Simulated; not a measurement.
**BLYP/cc-pVDZ run of C3H8S2 (methyl ethyl disulfide)**

What is the electronic atomisation energy of C3H8S2 (methyl ethyl disulfide) at BLYP/cc-pVDZ? 

Program for the calculation: unnamed code.

## Step 1: The molecule

C3H8S2 has 13 atoms, charge 0, and is taken as a singlet. SMILES: `CCSSC`. The coordinates come from a PBE0-D4/def2-TZVP relaxation.

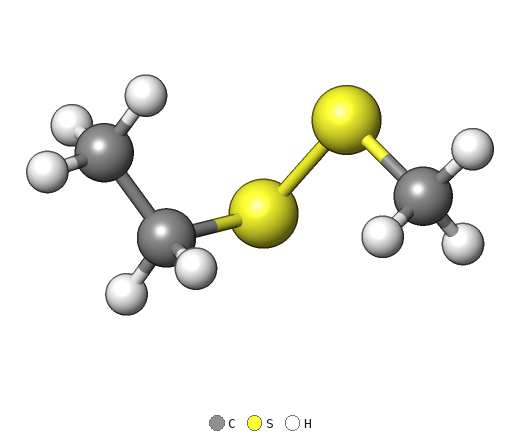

The structure, seen from a chosen angle (carbon grey, sulfur yellow, hydrogen white).

## Step 2: A single-point energy at BLYP/cc-pVDZ

Contents of job.yaml:

```yaml
crystal:
  periodic: [false, false, false]
  atoms:
    - {symbol: C, position_ang: [-0.754600, -1.111400, 1.596000]}
    - {symbol: C, position_ang: [0.476600, -1.029400, 0.722400]}
    - {symbol: S, position_ang: [0.129800, -1.112800, -1.058200]}
    - {symbol: S, position_ang: [-0.933400, 0.575000, -1.424800]}
    - {symbol: C, position_ang: [0.348000, 1.811000, -1.723300]}
    - {symbol: H, position_ang: [-1.434300, -0.285200, 1.378000]}
    - {symbol: H, position_ang: [-1.291200, -2.047100, 1.428500]}
    - {symbol: H, position_ang: [-0.479000, -1.054000, 2.652700]}
    - {symbol: H, position_ang: [1.143700, -1.881700, 0.888600]}
    - {symbol: H, position_ang: [1.055200, -0.124700, 0.922000]}
    - {symbol: H, position_ang: [-0.173100, 2.734700, -1.985900]}
    - {symbol: H, position_ang: [0.986200, 1.506900, -2.551900]}
    - {symbol: H, position_ang: [0.946500, 1.983900, -0.829200]}
basis:
  gaussian:
    orbitals: cc-pVDZ
total_charge: 0
hamiltonian:
  xc: {name: BLYP}
accuracy: high
output: {orbitals: {seedname: orbitals}}
```

Started as:

```bash
dft run job.yaml --threads 1 --pin off --max-ram 3480MiB --events-out events.jsonl --progress --plain --runs-dir runs
```

The program printed:

```text
Warning: RAYON_NUM_THREADS=1 ignored (pool sized by the plan → 1); use --threads N
Functional definition: BLYP
  name "BLYP"
  parameter beta = 0.0042
  parameter a = 0.04918
  parameter b = 0.132
  parameter c = 0.2533
  parameter d = 0.349
  exchange = b88_x(beta = beta)
  correlation = lyp_c(a = a, b = b, c = c, d = d)
2908 factors; integrals over basis functions are off by at most 4.0e-9 eV
mean field evaluation 1: about -24895.8930 eV, gradient 7.5e1 eV
mean field evaluation 2: about -24869.2172 eV, gradient 1.2e2 eV
mean field evaluation 4: about -24909.8974 eV, gradient 8.5e0 eV
mean field evaluation 8: about -24910.0848 eV, gradient 1.9e-1 eV
mean field evaluation 16: about -24910.0849 eV, gradient 1.4e-5 eV
mean field -24910.08486730 eV, -915.4287342115 hartree, gradient 4.5e-8 eV, S^2 0.000000; 0 other end points of the search recorded, 0 dependent functions left out
reference -24910.08493304 eV, -915.4287366274 hartree; 29, 29 occupied and 89, 89 virtual orbitals, 2908 factors
Total energy: -24910.08493304 eV, -915.4287366274 hartree
```

Run time: 15 s. Hardware: 1 thread of Arm Neoverse V1, shared host; peak memory 0.41 GiB.

## Step 3: The C atom

Contents of in.yaml:

```yaml
crystal:
  periodic: [false, false, false]
  atoms:
    - symbol: C
      position_ang: [0.000000, 0.000000, 0.000000]
basis:
  gaussian: {orbitals: cc-pVDZ}
magnetization: {spin_polarized: true, initial_magnetization: 2}
hamiltonian: {xc: {name: BLYP}}
accuracy: high
```

Run the same way, it converges to -37.83784 Eh (log not shown).

## Step 4: The H atom at the same level

Contents of input.yaml:

```yaml
crystal:
  periodic: [false, false, false]
  atoms:
    - {symbol: H, position_ang: [0.000000, 0.000000, 0.000000]}
basis:
  gaussian: {orbitals: cc-pVDZ}
accuracy: high
hamiltonian: {xc: {name: BLYP}}
magnetization: {spin_polarized: true, initial_magnetization: 1}
```

Run the same way, it converges to -0.49640 Eh (log not shown).

## Step 5: The S atom at the same level

Contents of molecule.yaml:

```yaml
crystal:
  periodic: [false, false, false]
  atoms:
    - symbol: S
      position_ang: [0.000000, 0.000000, 0.000000]
basis:
  gaussian: {orbitals: cc-pVDZ}
magnetization: {spin_polarized: true, initial_magnetization: 2}
hamiltonian: {xc: {name: BLYP}}
accuracy: high
```

Run the same way, it converges to -398.10677 Eh (log not shown).

## Step 6: What came out

Level: BLYP/cc-pVDZ.

| quantity | value |
| --- | --- |
| molecule: total energy | -915.42874 Eh |
| molecule: HOMO energy | -5.17 eV |
| molecule: LUMO energy | -0.63 eV |
| molecule: HOMO–LUMO gap | 4.54 eV |
| C atom: total energy | -37.83784 Eh |
| C atom: ⟨S²⟩ | 2.002 |
| H atom: total energy | -0.49640 Eh |
| H atom: ⟨S²⟩ | 0.750 |
| S atom: total energy | -398.10677 Eh |
| S atom: ⟨S²⟩ | 2.002 |
| electronic atomisation energy | 47.088 eV |

What this shows: Taking the molecule apart into free atoms costs 47.09 eV (1086 kcal/mol), before zero-point energy and without spin-orbit coupling.
